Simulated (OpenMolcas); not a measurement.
**C2F6S (bis(trifluoromethyl) sulfide): levels of theory compared**

Wanted: a comparison of 3 runs (r2SCANh/pcseg-0, r2SCANh/pcseg-1, r2SCANh/aug-pcseg-1) of C2F6S (bis(trifluoromethyl) sulfide). 

The results are computed with OpenMolcas 26.06.

2 further runs of the same task are left out: 2 set aside as unsound or not needed.

### 1 The system as given

C2F6S has 9 atoms, charge 0, and is taken as a singlet. As SMILES, `FC(F)(F)SC(F)(F)F`. The shape is that of a GFN2-xTB optimisation.

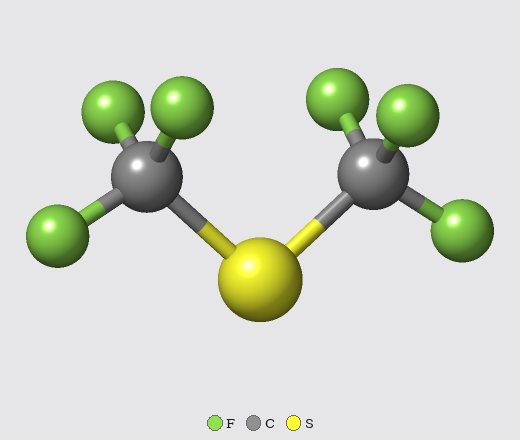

Viewed from a chosen angle; fluorine green, carbon grey, sulfur yellow.

### 2 The energy at r2SCANh/pcseg-0 (run 1)

The input, job.input:

```
>>> EXPORT MOLCAS_PRINT=2

&GATEWAY
  BasLib=$CurrDir
  Coord
  9
  angstrom
  F        1.471260      -0.713350       0.857420
  C        1.201350      -0.571750      -0.431880
  F        0.537020      -1.645660      -0.831910
  F        2.341530      -0.512500      -1.096650
  S        0.255980       0.983610      -0.767940
  C       -1.177020       0.664650       0.359270
  F       -1.773550      -0.484970       0.081990
  F       -2.051620       1.642450       0.199600
  F       -0.804950       0.637540       1.630100
  Basis=pcseg-0
  Group=NoSym

&SEWARD

&SCF
  KSDFT=HYB_MGGA_XC_R2SCANH
  PrOrbitals=0
```

The basis set pcseg-0 is read from a file made from the Basis Set Exchange's data (not shown).

Started as:

```
$ export MOLCAS_MEM=1860
$ pymolcas job.input > job.log
```

Log:

```text
--- Start Module: gateway ---
[...]
--- Stop Module: gateway /rc=_RC_ALL_IS_WELL_ ---
--- Start Module: seward ---
[...]
      Basis functions           85
--- Stop Module: seward /rc=_RC_ALL_IS_WELL_ ---
[...]
--- Start Module: scf ---
[...]
       Convergence after  11 Iterations
[...]
::    Total KS-DFT energy                           -1070.5867740317
[...]
      Total spin, S                                     0.0000000000
[...]
      Total electronic charge=   82.000000
      Total            charge=   -0.000000
[...]
      Dipole Moment (debye):
      Origin of the operator (angstrom)=    0.0185    0.0713   -0.0556
                   X=  7.0212E-02               Y=  2.6647E-01               Z= -2.0991E-01           Total=  3.4641E-01
      Quadrupole Moment (debye*angstrom):
[...]
--- Stop Module: scf /rc=_RC_ALL_IS_WELL_ ---
[...]
```

Wall time 8.4 s (1 thread of Arm Neoverse V2, shared host); peak memory 0.47 GiB.

### 3 The energy at r2SCANh/pcseg-1 (run 2)

job.input, as its differences from that of step 2:

```diff
@@ -1,6 +1,5 @@
->>> EXPORT MOLCAS_PRINT=2
-
-&GATEWAY
-  BasLib=$CurrDir
-  Coord
+&gateway
+  baslib
+  $CurrDir
+  coord
   9
@@ -16,9 +15,13 @@
   F       -0.804950       0.637540       1.630100
-  Basis=pcseg-0
-  Group=NoSym
+  basis
+  pcseg-1
+  group
+  NoSym
 
-&SEWARD
+&seward
 
-&SCF
-  KSDFT=HYB_MGGA_XC_R2SCANH
-  PrOrbitals=0
+&scf
+  ksdft
+  HYB_MGGA_XC_R2SCANH
+  prorbitals
+  0
```

The basis set pcseg-1 is read from a file made from the Basis Set Exchange's data (not shown).

Started as:

```
$ export MOLCAS_MEM=1860
$ pymolcas job.input > job.log
```

Log:

```text
--- Start Module: gateway ---
[...]
--- Stop Module: gateway /rc=_RC_ALL_IS_WELL_ ---
--- Start Module: seward ---
[...]
      Basis functions          130
--- Stop Module: seward /rc=_RC_ALL_IS_WELL_ ---
[...]
--- Start Module: scf ---
[...]
       Convergence after  12 Iterations
[...]
::    Total KS-DFT energy                           -1072.9381298932
[...]
      Total spin, S                                     0.0000000000
[...]
      Total electronic charge=   82.000000
      Total            charge=   -0.000000
[...]
      Dipole Moment (debye):
      Origin of the operator (angstrom)=    0.0185    0.0713   -0.0556
                   X=  1.2889E-01               Y=  4.9109E-01               Z= -3.8573E-01           Total=  6.3763E-01
      Quadrupole Moment (debye*angstrom):
[...]
--- Stop Module: scf /rc=_RC_ALL_IS_WELL_ ---
[...]
```

Run time: 27 s. Hardware: 1 thread of Arm Neoverse V2, shared host; peak memory 0.91 GiB.

### 4 The energy at r2SCANh/aug-pcseg-1 (RICD fitting) (run 3)

The input, job.input:

```
>>> EXPORT MOLCAS_PRINT=2

&GATEWAY
 BasLib=$CurrDir
 Coord
 9
 angstrom
 F        1.471260      -0.713350       0.857420
 C        1.201350      -0.571750      -0.431880
 F        0.537020      -1.645660      -0.831910
 F        2.341530      -0.512500      -1.096650
 S        0.255980       0.983610      -0.767940
 C       -1.177020       0.664650       0.359270
 F       -1.773550      -0.484970       0.081990
 F       -2.051620       1.642450       0.199600
 F       -0.804950       0.637540       1.630100
 Basis=aug-pcseg-1
 Group=NoSym
 RICD

&SEWARD

&SCF
 KSDFT=HYB_MGGA_XC_R2SCANH
 PrOrbitals=0
```

The basis set aug-pcseg-1 is read from a file made from the Basis Set Exchange's data (not shown).

Started as:

```
$ export MOLCAS_MEM=1860
$ pymolcas job.input > job.log
```

Log:

```text
--- Start Module: gateway ---
[...]
--- Stop Module: gateway /rc=_RC_ALL_IS_WELL_ ---
--- Start Module: seward ---
[...]
      Basis functions          211
--- Stop Module: seward /rc=_RC_ALL_IS_WELL_ ---
[...]
--- Start Module: scf ---
[...]
       Convergence after  11 Iterations
[...]
::    Total KS-DFT energy                           -1072.9821297528
[...]
      Total spin, S                                     0.0000000000
[...]
      Total electronic charge=   82.000000
      Total            charge=   -0.000000
[...]
      Dipole Moment (debye):
      Origin of the operator (angstrom)=    0.0185    0.0713   -0.0556
                   X=  1.1853E-01               Y=  4.5169E-01               Z= -3.5482E-01           Total=  5.8649E-01
      Quadrupole Moment (debye*angstrom):
[...]
--- Stop Module: scf /rc=_RC_ALL_IS_WELL_ ---
[...]
```

Run time: 53 s. Hardware: 1 thread of Arm Neoverse V2, shared host; peak memory 0.25 GiB.

### 5 The series

| run | level | integral approximation | energy (Eh) | dipole moment (D) | HOMO energy (eV) | LUMO energy (eV) | wall time |
| --- | --- | --- | --- | --- | --- | --- | --- |
| 1 | r2SCANh/pcseg-0 | none | -1070.586774 | 0.35 | -8.63 | -1.37 | 8.4 s |
| 2 | r2SCANh/pcseg-1 | none | -1072.938130 | 0.64 | -8.18 | -1.51 | 27 s |
| 3 | r2SCANh/aug-pcseg-1 (RICD fitting) | RICD | -1072.982130 | 0.59 | -8.08 | -1.47 | 53 s |

### 6 Results

| quantity | value |
| --- | --- |
| run 3: total energy | -1072.98213 Eh |
| run 3: dipole moment | 0.59 D |
| run 3: HOMO energy | -8.08 eV |
| run 3: LUMO energy | -1.47 eV |
| run 3: HOMO–LUMO gap | 6.62 eV |

What this shows: The dipole moment (its size) runs from 0.35 D (r2SCANh/pcseg-0) to 0.64 D (r2SCANh/pcseg-1). The HOMO–LUMO gap runs from 6.62 eV (r2SCANh/aug-pcseg-1) to 7.26 eV (r2SCANh/pcseg-0). All runs together took 88 s, the longest 53 s.
